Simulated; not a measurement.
Molecular dynamics of WH$_{6}$O (part 1 of 3)

The run: molecular dynamics of WH$_{6}$O. Method and program: RKS PBE/def2-SVP.

It belongs to a series of runs on one base structure; here: dynamics from the highest image of the converged band. Figures and captions count atoms from 1; the log counts them from 0 in places.

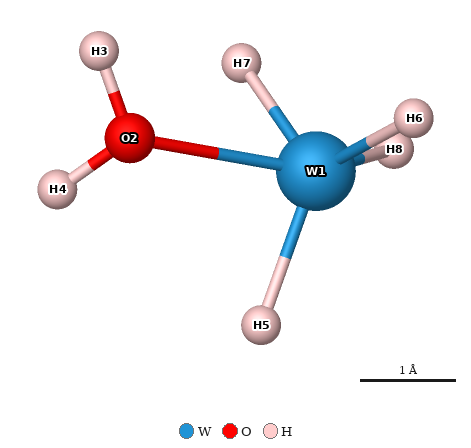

Fig. 1: The starting structure (ball-and-stick view, seen at a tilt; atoms are numbered from 1 in the order of the input). Sticks mark near contacts. Bond lengths as drawn: H–O 0.98 Å, H–W 1.71 to 1.73 Å and O–W 2.19 Å.

Input file
```yaml
crystal:
  periodic: [false, false, false]
  atoms:
    - { symbol: W, position_ang: [-0.382405, 0.007604, -0.279791] }
    - { symbol: O, position_ang: [0.600737, 0.26955, 1.658942] }
    - { symbol: H, position_ang: [0.646352, -0.487522, 2.272825] }
    - { symbol: H, position_ang: [1.475584, 0.710998, 1.691408] }
    - { symbol: H, position_ang: [0.331663, 1.554734, -0.528763] }
    - { symbol: H, position_ang: [-2.034345, -0.061971, 0.229144] }
    - { symbol: H, position_ang: [0.623041, -1.367372, -0.085022] }
    - { symbol: H, position_ang: [-0.231829, -0.907422, -1.721543] }
basis:
  gaussian: { orbitals: def2-SVP }
hamiltonian:
  xc: pbe
md:
  timestep: 0.5
  n_steps: 200
  ensemble: nve
  temperature: 300.0
  initial_velocities: maxwell_boltzmann
  seed: 10743
```

Run on 1 thread of Intel Xeon (Granite Rapids), 32 GiB of memory available, shared host.

Run as:
```bash
dft run input.yaml --threads 1 --pin off --max-ram 2048MiB --backend cpu --events-out ev --progress --plain --runs-dir out
```

What the program printed
```
Engine: dft, x86_64-unknown-linux-gnu
Functional definition: PBE
  parameter kappa = 0.804
  parameter beta = 0.06672455060314922
  exchange = pbe_x(kappa = kappa, mu = beta*pi^2/3)
  correlation = pbe_c(beta = beta)
798 factors; their error is unknown
mean field evaluation 1: about -3958.9569 eV, gradient 4.6e1 eV
mean field evaluation 2: about -3938.1090 eV, gradient 9.6e1 eV
mean field evaluation 4: about -3963.3329 eV, gradient 5.8e0 eV
mean field evaluation 8: about -3963.4240 eV, gradient 1.9e-1 eV
mean field evaluation 16: about -3963.3824 eV, gradient 2.9e-3 eV
mean field evaluation 32: about -3962.8595 eV, gradient 3.2e0 eV
mean field -3963.38236554 eV, -145.6516154566 hartree, gradient 3.7e-5 eV, S^2 0.000000; 3 other end points of the search recorded, 0 dependent functions left out
the calculation of the forces begins
reference -3963.38242483 eV, -145.6516176356 hartree; 14, 14 occupied and 62, 62 virtual orbitals, 798 factors
md step     0: t =     0.00 fs  T =   300.0 K  F+E_penalty+E_count = -3963.38236554 eV  E_kin = 0.232668 eV  conserved = -3963.14969754 eV  (71 SCF iters)
these checks for a lower state are left out or cut short: starts, cluster_reference, orbital_swaps, neighbouring_geometries, increment
798 factors; their error is unknown
mean field -3963.37565259 eV, -145.6513687603 hartree, gradient 1.4e-5 eV, S^2 0.000000; 0 other end points of the search recorded, 0 dependent functions left out
the calculation of the forces begins
reference -3963.37571206 eV, -145.6513709455 hartree; 14, 14 occupied and 62, 62 virtual orbitals, 798 factors
md step     1: t =     0.50 fs  T =   291.5 K  F+E_penalty+E_count = -3963.37565259 eV  E_kin = 0.226109 eV  conserved = -3963.14954355 eV  (33 SCF iters)
[... from here on the SCF iterations and repeated set-up lines of each step are left out, up to the last step ...]
md step     2: t =     1.00 fs  T =   269.2 K  F+E_penalty+E_count = -3963.35794093 eV  E_kin = 0.208818 eV  conserved = -3963.14912317 eV  (34 SCF iters)
md step     3: t =     1.50 fs  T =   241.2 K  F+E_penalty+E_count = -3963.33570877 eV  E_kin = 0.187086 eV  conserved = -3963.14862257 eV  (33 SCF iters)
md step     4: t =     2.00 fs  T =   217.0 K  F+E_penalty+E_count = -3963.31660074 eV  E_kin = 0.168298 eV  conserved = -3963.14830241 eV  (33 SCF iters)
md step     5: t =     2.50 fs  T =   202.7 K  F+E_penalty+E_count = -3963.30551557 eV  E_kin = 0.157193 eV  conserved = -3963.14832211 eV  (33 SCF iters)
md step     6: t =     3.00 fs  T =   198.1 K  F+E_penalty+E_count = -3963.30223138 eV  E_kin = 0.153611 eV  conserved = -3963.14862038 eV  (34 SCF iters)
md step     7: t =     3.50 fs  T =   197.7 K  F+E_penalty+E_count = -3963.30228234 eV  E_kin = 0.153309 eV  conserved = -3963.14897324 eV  (34 SCF iters)
md step     8: t =     4.00 fs  T =   194.8 K  F+E_penalty+E_count = -3963.30027208 eV  E_kin = 0.151106 eV  conserved = -3963.14916600 eV  (34 SCF iters)
md step     9: t =     4.50 fs  T =   185.7 K  F+E_penalty+E_count = -3963.29313590 eV  E_kin = 0.144017 eV  conserved = -3963.14911844 eV  (34 SCF iters)
md step    10: t =     5.00 fs  T =   170.9 K  F+E_penalty+E_count = -3963.28146490 eV  E_kin = 0.132578 eV  conserved = -3963.14888642 eV  (34 SCF iters)
md step    11: t =     5.50 fs  T =   154.9 K  F+E_penalty+E_count = -3963.26875401 eV  E_kin = 0.120163 eV  conserved = -3963.14859086 eV  (33 SCF iters)
md step    12: t =     6.00 fs  T =   143.4 K  F+E_penalty+E_count = -3963.25957122 eV  E_kin = 0.111221 eV  conserved = -3963.14835011 eV  (34 SCF iters)
md step    13: t =     6.50 fs  T =   141.1 K  F+E_penalty+E_count = -3963.25769503 eV  E_kin = 0.109451 eV  conserved = -3963.14824437 eV  (34 SCF iters)
md step    14: t =     7.00 fs  T =   150.2 K  F+E_penalty+E_count = -3963.26480062 eV  E_kin = 0.116491 eV  conserved = -3963.14830999 eV  (34 SCF iters)
md step    15: t =     7.50 fs  T =   169.3 K  F+E_penalty+E_count = -3963.27984858 eV  E_kin = 0.131307 eV  conserved = -3963.14854208 eV  (34 SCF iters)
md step    16: t =     8.00 fs  T =   193.8 K  F+E_penalty+E_count = -3963.29916983 eV  E_kin = 0.150277 eV  conserved = -3963.14889311 eV  (34 SCF iters)
md step    17: t =     8.50 fs  T =   216.6 K  F+E_penalty+E_count = -3963.31725623 eV  E_kin = 0.167985 eV  conserved = -3963.14927166 eV  (33 SCF iters)
md step    18: t =     9.00 fs  T =   230.4 K  F+E_penalty+E_count = -3963.32825966 eV  E_kin = 0.178711 eV  conserved = -3963.14954886 eV  (33 SCF iters)
md step    19: t =     9.50 fs  T =   230.1 K  F+E_penalty+E_count = -3963.32802294 eV  E_kin = 0.178426 eV  conserved = -3963.14959652 eV  (33 SCF iters)
md step    20: t =    10.00 fs  T =   214.9 K  F+E_penalty+E_count = -3963.31601185 eV  E_kin = 0.166652 eV  conserved = -3963.14935959 eV  (34 SCF iters)
md step    21: t =    10.50 fs  T =   189.7 K  F+E_penalty+E_count = -3963.29605314 eV  E_kin = 0.147129 eV  conserved = -3963.14892437 eV  (34 SCF iters)
md step    22: t =    11.00 fs  T =   163.0 K  F+E_penalty+E_count = -3963.27492496 eV  E_kin = 0.126419 eV  conserved = -3963.14850626 eV  (33 SCF iters)
md step    23: t =    11.50 fs  T =   142.8 K  F+E_penalty+E_count = -3963.25907047 eV  E_kin = 0.110747 eV  conserved = -3963.14832320 eV  (33 SCF iters)
md step    24: t =    12.00 fs  T =   132.7 K  F+E_penalty+E_count = -3963.25134380 eV  E_kin = 0.102904 eV  conserved = -3963.14843973 eV  (34 SCF iters)
md step    25: t =    12.50 fs  T =   130.6 K  F+E_penalty+E_count = -3963.25003632 eV  E_kin = 0.101306 eV  conserved = -3963.14873025 eV  (33 SCF iters)
md step    26: t =    13.00 fs  T =   131.2 K  F+E_penalty+E_count = -3963.25071839 eV  E_kin = 0.101727 eV  conserved = -3963.14899138 eV  (34 SCF iters)
md step    27: t =    13.50 fs  T =   129.2 K  F+E_penalty+E_count = -3963.24929568 eV  E_kin = 0.100211 eV  conserved = -3963.14908451 eV  (34 SCF iters)
md step    28: t =    14.00 fs  T =   122.7 K  F+E_penalty+E_count = -3963.24417571 eV  E_kin = 0.095181 eV  conserved = -3963.14899431 eV  (33 SCF iters)
md step    29: t =    14.50 fs  T =   113.2 K  F+E_penalty+E_count = -3963.23659633 eV  E_kin = 0.087799 eV  conserved = -3963.14879702 eV  (33 SCF iters)
md step    30: t =    15.00 fs  T =   104.3 K  F+E_penalty+E_count = -3963.22951605 eV  E_kin = 0.080920 eV  conserved = -3963.14859620 eV  (33 SCF iters)
md step    31: t =    15.50 fs  T =   100.0 K  F+E_penalty+E_count = -3963.22600863 eV  E_kin = 0.077532 eV  conserved = -3963.14847673 eV  (32 SCF iters)
md step    32: t =    16.00 fs  T =   102.4 K  F+E_penalty+E_count = -3963.22790692 eV  E_kin = 0.079423 eV  conserved = -3963.14848402 eV  (33 SCF iters)
md step    33: t =    16.50 fs  T =   111.4 K  F+E_penalty+E_count = -3963.23504718 eV  E_kin = 0.086424 eV  conserved = -3963.14862295 eV  (34 SCF iters)
md step    34: t =    17.00 fs  T =   124.2 K  F+E_penalty+E_count = -3963.24518675 eV  E_kin = 0.096328 eV  conserved = -3963.14885825 eV  (34 SCF iters)
md step    35: t =    17.50 fs  T =   136.0 K  F+E_penalty+E_count = -3963.25458685 eV  E_kin = 0.105470 eV  conserved = -3963.14911697 eV  (34 SCF iters)
md step    36: t =    18.00 fs  T =   141.7 K  F+E_penalty+E_count = -3963.25920260 eV  E_kin = 0.109903 eV  conserved = -3963.14929956 eV  (34 SCF iters)
md step    37: t =    18.50 fs  T =   137.9 K  F+E_penalty+E_count = -3963.25625951 eV  E_kin = 0.106946 eV  conserved = -3963.14931348 eV  (34 SCF iters)
md step    38: t =    19.00 fs  T =   124.5 K  F+E_penalty+E_count = -3963.24566154 eV  E_kin = 0.096535 eV  conserved = -3963.14912697 eV  (34 SCF iters)
md step    39: t =    19.50 fs  T =   105.2 K  F+E_penalty+E_count = -3963.23041150 eV  E_kin = 0.081602 eV  conserved = -3963.14880999 eV  (34 SCF iters)
md step    40: t =    20.00 fs  T =    86.4 K  F+E_penalty+E_count = -3963.21548602 eV  E_kin = 0.066975 eV  conserved = -3963.14851099 eV  (33 SCF iters)
md step    41: t =    20.50 fs  T =    73.7 K  F+E_penalty+E_count = -3963.20556291 eV  E_kin = 0.057196 eV  conserved = -3963.14836683 eV  (63 SCF iters)
md step    42: t =    21.00 fs  T =    70.3 K  F+E_penalty+E_count = -3963.20292693 eV  E_kin = 0.054505 eV  conserved = -3963.14842192 eV  (33 SCF iters)
md step    43: t =    21.50 fs  T =    75.0 K  F+E_penalty+E_count = -3963.20675984 eV  E_kin = 0.058141 eV  conserved = -3963.14861926 eV  (33 SCF iters)
md step    44: t =    22.00 fs  T =    84.0 K  F+E_penalty+E_count = -3963.21398382 eV  E_kin = 0.065135 eV  conserved = -3963.14884915 eV  (34 SCF iters)
md step    45: t =    22.50 fs  T =    92.8 K  F+E_penalty+E_count = -3963.22095356 eV  E_kin = 0.071947 eV  conserved = -3963.14900610 eV  (34 SCF iters)
md step    46: t =    23.00 fs  T =    98.1 K  F+E_penalty+E_count = -3963.22511179 eV  E_kin = 0.076081 eV  conserved = -3963.14903071 eV  (34 SCF iters)
md step    47: t =    23.50 fs  T =    99.3 K  F+E_penalty+E_count = -3963.22593659 eV  E_kin = 0.077007 eV  conserved = -3963.14892945 eV  (34 SCF iters)
md step    48: t =    24.00 fs  T =    98.1 K  F+E_penalty+E_count = -3963.22487789 eV  E_kin = 0.076115 eV  conserved = -3963.14876249 eV  (34 SCF iters)
md step    49: t =    24.50 fs  T =    97.8 K  F+E_penalty+E_count = -3963.22444602 eV  E_kin = 0.075834 eV  conserved = -3963.14861158 eV  (34 SCF iters)
md step    50: t =    25.00 fs  T =   101.1 K  F+E_penalty+E_count = -3963.22693998 eV  E_kin = 0.078393 eV  conserved = -3963.14854731 eV  (34 SCF iters)
md step    51: t =    25.50 fs  T =   109.3 K  F+E_penalty+E_count = -3963.23334329 eV  E_kin = 0.084738 eV  conserved = -3963.14860486 eV  (33 SCF iters)
md step    52: t =    26.00 fs  T =   121.2 K  F+E_penalty+E_count = -3963.24276781 eV  E_kin = 0.093994 eV  conserved = -3963.14877421 eV  (31 SCF iters)
md step    53: t =    26.50 fs  T =   133.6 K  F+E_penalty+E_count = -3963.25262404 eV  E_kin = 0.103626 eV  conserved = -3963.14899839 eV  (33 SCF iters)
md step    54: t =    27.00 fs  T =   142.3 K  F+E_penalty+E_count = -3963.25952816 eV  E_kin = 0.110342 eV  conserved = -3963.14918611 eV  (33 SCF iters)
md step    55: t =    27.50 fs  T =   143.7 K  F+E_penalty+E_count = -3963.26072796 eV  E_kin = 0.111484 eV  conserved = -3963.14924381 eV  (33 SCF iters)
md step    56: t =    28.00 fs  T =   137.2 K  F+E_penalty+E_count = -3963.25552258 eV  E_kin = 0.106396 eV  conserved = -3963.14912693 eV  (33 SCF iters)
md step    57: t =    28.50 fs  T =   125.1 K  F+E_penalty+E_count = -3963.24589864 eV  E_kin = 0.097019 eV  conserved = -3963.14887976 eV  (33 SCF iters)
md step    58: t =    29.00 fs  T =   112.4 K  F+E_penalty+E_count = -3963.23580835 eV  E_kin = 0.087186 eV  conserved = -3963.14862220 eV  (33 SCF iters)
md step    59: t =    29.50 fs  T =   104.3 K  F+E_penalty+E_count = -3963.22934872 eV  E_kin = 0.080880 eV  conserved = -3963.14846876 eV  (33 SCF iters)
md step    60: t =    30.00 fs  T =   103.9 K  F+E_penalty+E_count = -3963.22901394 eV  E_kin = 0.080558 eV  conserved = -3963.14845631 eV  (33 SCF iters)
md step    61: t =    30.50 fs  T =   111.6 K  F+E_penalty+E_count = -3963.23508102 eV  E_kin = 0.086532 eV  conserved = -3963.14854914 eV  (33 SCF iters)
md step    62: t =    31.00 fs  T =   125.6 K  F+E_penalty+E_count = -3963.24609256 eV  E_kin = 0.097396 eV  conserved = -3963.14869636 eV  (32 SCF iters)
md step    63: t =    31.50 fs  T =   142.9 K  F+E_penalty+E_count = -3963.25965295 eV  E_kin = 0.110794 eV  conserved = -3963.14885942 eV  (34 SCF iters)
md step    64: t =    32.00 fs  T =   160.0 K  F+E_penalty+E_count = -3963.27310466 eV  E_kin = 0.124106 eV  conserved = -3963.14899846 eV  (34 SCF iters)
md step    65: t =    32.50 fs  T =   174.2 K  F+E_penalty+E_count = -3963.28419495 eV  E_kin = 0.135124 eV  conserved = -3963.14907077 eV  (34 SCF iters)
md step    66: t =    33.00 fs  T =   184.0 K  F+E_penalty+E_count = -3963.29173024 eV  E_kin = 0.142675 eV  conserved = -3963.14905499 eV  (34 SCF iters)
md step    67: t =    33.50 fs  T =   189.4 K  F+E_penalty+E_count = -3963.29587717 eV  E_kin = 0.146905 eV  conserved = -3963.14897182 eV  (34 SCF iters)
md step    68: t =    34.00 fs  T =   192.1 K  F+E_penalty+E_count = -3963.29783574 eV  E_kin = 0.148961 eV  conserved = -3963.14887464 eV  (33 SCF iters)
md step    69: t =    34.50 fs  T =   193.7 K  F+E_penalty+E_count = -3963.29902145 eV  E_kin = 0.150201 eV  conserved = -3963.14882052 eV  (32 SCF iters)
md step    70: t =    35.00 fs  T =   195.2 K  F+E_penalty+E_count = -3963.30019584 eV  E_kin = 0.151356 eV  conserved = -3963.14884019 eV  (33 SCF iters)
md step    71: t =    35.50 fs  T =   196.1 K  F+E_penalty+E_count = -3963.30100830 eV  E_kin = 0.152088 eV  conserved = -3963.14892036 eV  (34 SCF iters)
md step    72: t =    36.00 fs  T =   195.0 K  F+E_penalty+E_count = -3963.30021598 eV  E_kin = 0.151210 eV  conserved = -3963.14900616 eV  (34 SCF iters)
md step    73: t =    36.50 fs  T =   190.2 K  F+E_penalty+E_count = -3963.29653217 eV  E_kin = 0.147504 eV  conserved = -3963.14902793 eV  (34 SCF iters)
md step    74: t =    37.00 fs  T =   181.5 K  F+E_penalty+E_count = -3963.28967800 eV  E_kin = 0.140731 eV  conserved = -3963.14894683 eV  (33 SCF iters)
md step    75: t =    37.50 fs  T =   170.4 K  F+E_penalty+E_count = -3963.28094783 eV  E_kin = 0.132156 eV  conserved = -3963.14879159 eV  (33 SCF iters)
md step    76: t =    38.00 fs  T =   160.0 K  F+E_penalty+E_count = -3963.27276970 eV  E_kin = 0.124126 eV  conserved = -3963.14864384 eV  (33 SCF iters)
md step    77: t =    38.50 fs  T =   153.4 K  F+E_penalty+E_count = -3963.26750656 eV  E_kin = 0.118939 eV  conserved = -3963.14856805 eV  (33 SCF iters)
md step    78: t =    39.00 fs  T =   152.1 K  F+E_penalty+E_count = -3963.26649610 eV  E_kin = 0.117936 eV  conserved = -3963.14855965 eV  (32 SCF iters)
md step    79: t =    39.50 fs  T =   156.6 K  F+E_penalty+E_count = -3963.27004276 eV  E_kin = 0.121462 eV  conserved = -3963.14858031 eV  (79 SCF iters)
md step    80: t =    40.00 fs  T =   166.7 K  F+E_penalty+E_count = -3963.27789425 eV  E_kin = 0.129267 eV  conserved = -3963.14862698 eV  (34 SCF iters)
md step    81: t =    40.50 fs  T =   181.2 K  F+E_penalty+E_count = -3963.28928401 eV  E_kin = 0.140556 eV  conserved = -3963.14872851 eV  (34 SCF iters)
md step    82: t =    41.00 fs  T =   198.2 K  F+E_penalty+E_count = -3963.30258266 eV  E_kin = 0.153704 eV  conserved = -3963.14887897 eV  (33 SCF iters)
md step    83: t =    41.50 fs  T =   214.6 K  F+E_penalty+E_count = -3963.31544569 eV  E_kin = 0.166432 eV  conserved = -3963.14901410 eV  (34 SCF iters)
md step    84: t =    42.00 fs  T =   227.8 K  F+E_penalty+E_count = -3963.32576866 eV  E_kin = 0.176703 eV  conserved = -3963.14906579 eV  (34 SCF iters)
md step    85: t =    42.50 fs  T =   236.8 K  F+E_penalty+E_count = -3963.33269246 eV  E_kin = 0.183670 eV  conserved = -3963.14902242 eV  (34 SCF iters)
md step    86: t =    43.00 fs  T =   242.2 K  F+E_penalty+E_count = -3963.33679226 eV  E_kin = 0.187859 eV  conserved = -3963.14893330 eV  (32 SCF iters)
md step    87: t =    43.50 fs  T =   245.6 K  F+E_penalty+E_count = -3963.33935652 eV  E_kin = 0.190488 eV  conserved = -3963.14886830 eV  (31 SCF iters)
md step    88: t =    44.00 fs  T =   248.2 K  F+E_penalty+E_count = -3963.34133673 eV  E_kin = 0.192463 eV  conserved = -3963.14887346 eV  (31 SCF iters)
md step    89: t =    44.50 fs  T =   249.8 K  F+E_penalty+E_count = -3963.34264804 eV  E_kin = 0.193702 eV  conserved = -3963.14894557 eV  (30 SCF iters)
md step    90: t =    45.00 fs  T =   249.1 K  F+E_penalty+E_count = -3963.34220814 eV  E_kin = 0.193173 eV  conserved = -3963.14903515 eV  (32 SCF iters)
md step    91: t =    45.50 fs  T =   244.5 K  F+E_penalty+E_count = -3963.33868159 eV  E_kin = 0.189608 eV  conserved = -3963.14907317 eV  (31 SCF iters)
md step    92: t =    46.00 fs  T =   235.3 K  F+E_penalty+E_count = -3963.33152278 eV  E_kin = 0.182511 eV  conserved = -3963.14901227 eV  (31 SCF iters)
md step    93: t =    46.50 fs  T =   222.8 K  F+E_penalty+E_count = -3963.32168450 eV  E_kin = 0.172821 eV  conserved = -3963.14886333 eV  (34 SCF iters)
md step    94: t =    47.00 fs  T =   209.9 K  F+E_penalty+E_count = -3963.31146012 eV  E_kin = 0.162766 eV  conserved = -3963.14869417 eV  (34 SCF iters)
md step    95: t =    47.50 fs  T =   199.7 K  F+E_penalty+E_count = -3963.30349496 eV  E_kin = 0.154916 eV  conserved = -3963.14857880 eV  (33 SCF iters)
md step    96: t =    48.00 fs  T =   194.9 K  F+E_penalty+E_count = -3963.29969699 eV  E_kin = 0.151155 eV  conserved = -3963.14854181 eV  (33 SCF iters)
md step    97: t =    48.50 fs  T =   196.3 K  F+E_penalty+E_count = -3963.30082508 eV  E_kin = 0.152263 eV  conserved = -3963.14856160 eV  (33 SCF iters)
md step    98: t =    49.00 fs  T =   203.8 K  F+E_penalty+E_count = -3963.30671946 eV  E_kin = 0.158096 eV  conserved = -3963.14862352 eV  (33 SCF iters)
md step    99: t =    49.50 fs  T =   216.3 K  F+E_penalty+E_count = -3963.31647362 eV  E_kin = 0.167733 eV  conserved = -3963.14874056 eV  (34 SCF iters)
md step   100: t =    50.00 fs  T =   231.3 K  F+E_penalty+E_count = -3963.32828226 eV  E_kin = 0.179372 eV  conserved = -3963.14890979 eV  (34 SCF iters)
md step   101: t =    50.50 fs  T =   245.6 K  F+E_penalty+E_count = -3963.33954095 eV  E_kin = 0.190464 eV  conserved = -3963.14907655 eV  (34 SCF iters)
md step   102: t =    51.00 fs  T =   256.0 K  F+E_penalty+E_count = -3963.34767602 eV  E_kin = 0.198512 eV  conserved = -3963.14916379 eV  (33 SCF iters)
md step   103: t =    51.50 fs  T =   260.6 K  F+E_penalty+E_count = -3963.35128244 eV  E_kin = 0.202148 eV  conserved = -3963.14913474 eV  (33 SCF iters)
md step   104: t =    52.00 fs  T =   260.0 K  F+E_penalty+E_count = -3963.35068632 eV  E_kin = 0.201668 eV  conserved = -3963.14901818 eV  (33 SCF iters)
md step   105: t =    52.50 fs  T =   256.1 K  F+E_penalty+E_count = -3963.34753554 eV  E_kin = 0.198652 eV  conserved = -3963.14888373 eV  (33 SCF iters)
md step   106: t =    53.00 fs  T =   251.4 K  F+E_penalty+E_count = -3963.34376452 eV  E_kin = 0.194968 eV  conserved = -3963.14879667 eV  (33 SCF iters)
```

Timing: the PBE/def2-SVP dynamics run behind this (8 atoms in its input) took 4 min on one thread of Intel Xeon 6975P-C (Granite Rapids). The machine was shared with other jobs. The program was a development build.
